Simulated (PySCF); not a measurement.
# C5H11BO2Si: what the fields show

The calculation's input:

```
{"job": {"kind": "nmr", "xc": "PBE0", "basis": "pcSseg-1"}, "charge": 0, "multiplicity": 1}
B      0.474946    -2.866654    -0.762283
Si     0.217715    -1.199570     0.214944
O      0.298917    -1.293401     1.862961
C      1.545521     0.078873    -0.060961
C      2.385528     0.911620    -0.289961
C      3.404144     1.905970    -0.551580
O     -1.242766    -0.612940    -0.256790
C     -1.865786     0.567050     0.173527
C     -3.250252     0.671225    -0.448115
H      0.514244    -3.898076    -0.212249
H      0.677948    -2.876965    -1.911562
H     -0.217492    -1.934012     2.343990
H      3.126944     2.506293    -1.418168
H      3.517306     2.560691     0.312309
H      4.357114     1.415905    -0.751131
H     -1.936635     0.567219     1.268657
H     -1.249117     1.424905    -0.120435
H     -3.739313     1.583789    -0.117866
H     -3.856601    -0.182682    -0.156189
H     -3.167513     0.681437    -1.531828
```

Launched as:

```sh
OMP_NUM_THREADS=1 python probes_run.py task.json out
```

Geometry: GFN2-xTB.

Theory: PBE0/pcSseg-1, SCF density, gas phase, non-relativistic in PySCF.

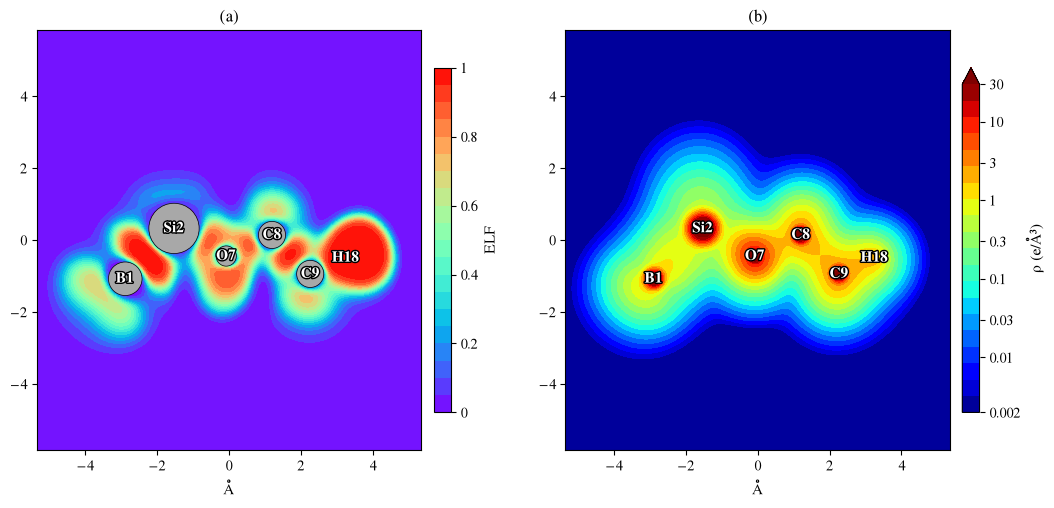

Figure 1. (a) ELF; (b) total electron density on the plane of atoms B1, Si2 and O7. Grey discs cover the atomic cores in the ELF map.

Read the bonding off the picture.

- The section cuts through B, Si, O, C and H sites.
- C–O (1.40 Å): ρ at the midpoint is about 2 e/Å³, with its minimum of 1.7 e/Å³ about 0.5 Å from C; the ELF peaks at about 0.85 between the atoms, as expected for a polar covalent bond.
- Si–O (1.64 Å): ρ is about 1.1 e/Å³ halfway; the ELF peaks at about 0.85 between the atoms, as expected for a polar covalent bond.
- Si–B (1.95 Å): ρ is about 0.9 e/Å³ halfway; the ELF peaks at about 1 between the atoms; localised, covalent bonding.
- C–H (1.09 Å): ρ at the midpoint is about 2 e/Å³; the ELF climbs to about 1 towards the hydrogen, as it does in any bond to H (an ordinary covalent bond to hydrogen).
- The ELF also peaks beside O7, away from the bonds: lone-pair regions.

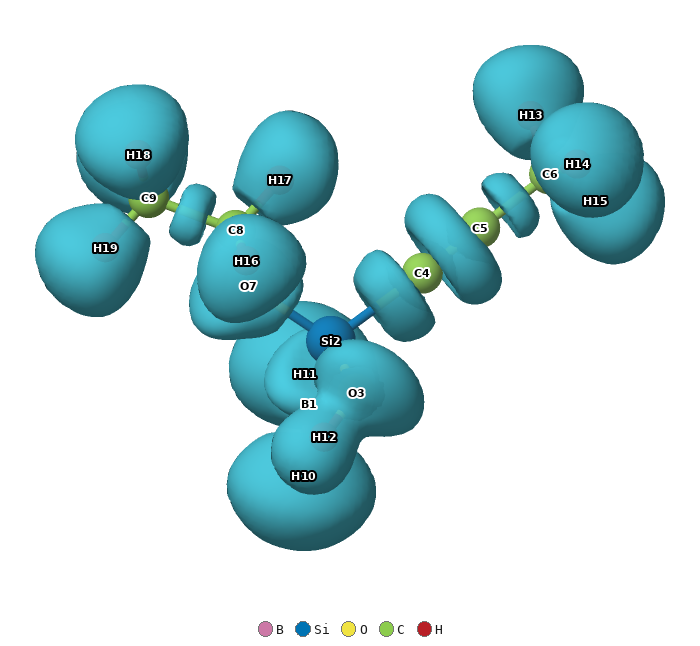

Figure 2. Isosurface of the electron localisation function at 0.75 (cyan), seen at a tilt. Core shells and regions of very low density are left out.

What do the ELF domains correspond to?

The surface consists of one region between bonded B–Si atoms (shared pairs), three regions between bonded C–C atoms (shared pairs), one region between bonded C–Si atoms (shared pairs), ten regions around hydrogen nuclei, one region on O in which the atom's valence shell and bonds are merged and one joined region spread over several atoms (H, O), in which their bonds and any lone pairs are merged. Profiles from the grid: C–C (1.20 Å): the ELF peaks at about 0.85 between the atoms; a multiple bond.

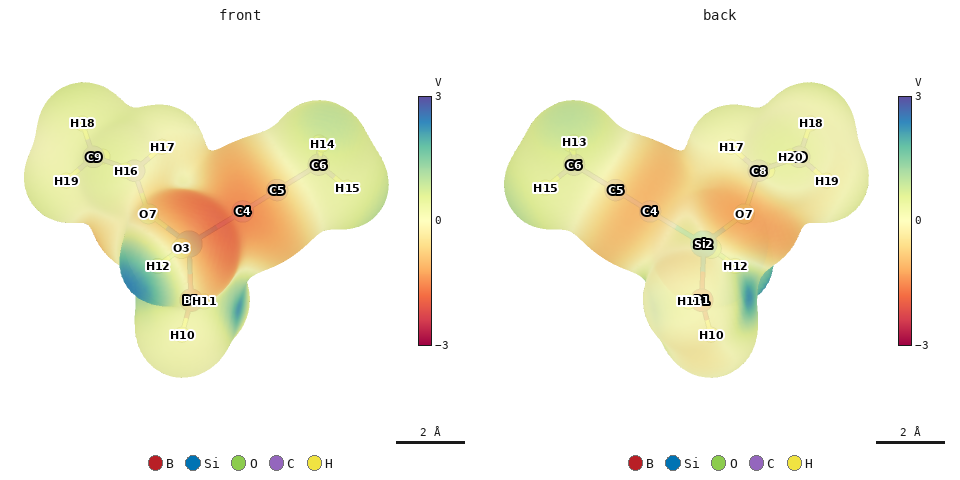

Figure 3. The molecular electrostatic potential painted on the density surface at 0.002 e/bohr³, seen from the front and from behind; the colour scale runs from red (negative) to blue (positive).

Where is the surface potential most negative and most positive?

The most negative region (about −1.9 V) lies over O3, the most positive (about +2.3 V) over B1 and H12. O3 is a likely acceptor of a hydrogen bond.

Timing: the PBE0/pcSseg-1 NMR shielding run behind this (20 atoms in its input) took 60 s of wall time on one thread of Arm Neoverse V1, with a peak memory of 1 GiB. The host was shared, so the time is rough.
